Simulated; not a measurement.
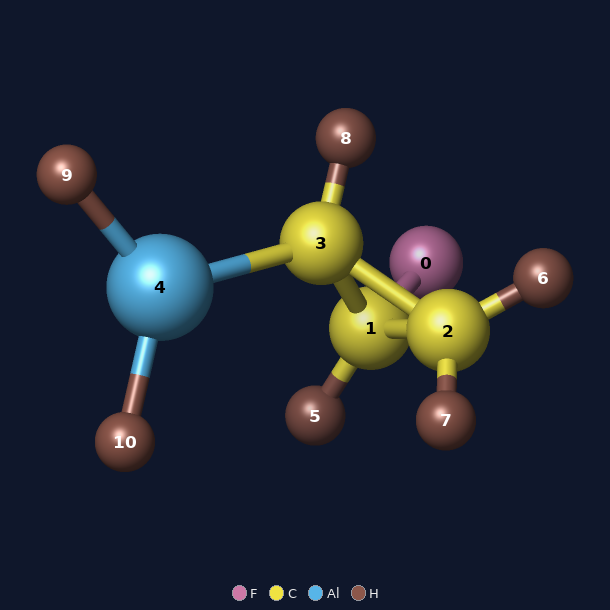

The structure as it stands in the input. Atoms are numbered from 0, in the order of the input.

Input:

```yaml
crystal:
  periodic: [false, false, false]
  atoms:
    - {symbol: F, position_ang: [-0.982991, 0.602340, 2.139218]}
    - {symbol: C, position_ang: [-0.050296, 0.258840, 1.201763]}
    - {symbol: C, position_ang: [-0.117960, -1.097722, 0.645476]}
    - {symbol: C, position_ang: [-0.526736, 0.112127, -0.213512]}
    - {symbol: Al, position_ang: [0.547672, 0.682287, -1.714392]}
    - {symbol: H, position_ang: [0.905483, 0.721510, 1.424886]}
    - {symbol: H, position_ang: [-0.923292, -1.725035, 1.007429]}
    - {symbol: H, position_ang: [0.805548, -1.621310, 0.424893]}
    - {symbol: H, position_ang: [-1.606823, 0.215736, -0.280374]}
    - {symbol: H, position_ang: [-0.110716, 1.235812, -3.047151]}
    - {symbol: H, position_ang: [2.125610, 0.558416, -1.567535]}
basis:
  gaussian: {orbitals: "6-31G*"}
hamiltonian: {xc: {name: revPBE}, dispersion: d4}
md: {timestep: 1 fs, n_steps: 20, ensemble: nve, temperature: 300, initial_velocities: maxwell_boltzmann, seed: 219}
```

Command:

```sh
dft run in.yaml --threads 4 --pin off --events-out ev --progress --plain --max-ram 10444MiB
```

Result (its end):

```
mean field -12516.96734104 eV, -459.9900654779 hartree, gradient 1.4e-5 eV, S^2 0.000000; 1 other end points of the search recorded, 0 dependent functions left out
the calculation of the forces begins
reference -12516.96739232 eV, -459.9900673627 hartree; 23, 23 occupied and 68, 68 virtual orbitals, 1093 factors
md step    20: t =    20.00 fs  T =   193.3 K  F+E_penalty+E_count = -12517.61198499 eV  E_kin = 0.224858 eV  conserved = -12517.38712703 eV  (50 SCF iters, 3 dispersion substeps)
Total energy: -12517.61203628 eV, -460.0137575910 hartree
Atom 0 at    -0.993549     0.572249     2.207971 Å, force     0.817961    -0.203323    -0.852073 eV/Å
Atom 1 at    -0.028179     0.268453     1.176203 Å, force    -1.939192     1.029347     1.710789 eV/Å
Atom 2 at    -0.137477    -1.073412     0.629690 Å, force     0.738634    -1.245244    -0.559618 eV/Å
Atom 3 at    -0.568877     0.144181    -0.208467 Å, force    -0.474241     0.459720    -1.028745 eV/Å
Atom 4 at     0.572114     0.678638    -1.735643 Å, force     0.102632    -0.458399     0.170927 eV/Å
Atom 5 at     0.857563     0.835312     1.368592 Å, force     0.972876     0.140803     0.234496 eV/Å
Atom 6 at    -0.912627    -1.733197     1.037062 Å, force     0.008781     0.133493    -0.029603 eV/Å
Atom 7 at     0.773388    -1.590245     0.293589 Å, force    -0.058274    -0.138558     0.275209 eV/Å
Atom 8 at    -1.663190     0.252625    -0.308098 Å, force     0.225836     0.046130     0.130505 eV/Å
Atom 9 at    -0.037842     0.781325    -3.210993 Å, force    -0.043414     0.150829    -0.075128 eV/Å
Atom 10 at     2.194404     0.717965    -1.512456 Å, force    -0.351598     0.085201     0.023240 eV/Å
Dipole moment:     0.083087    -0.064588    -0.146775 e Å
```

The run converged.

The run behind this (11 atoms in its input) took 14 s (wall time) on 4 threads (processor not recorded). The program was a development build.
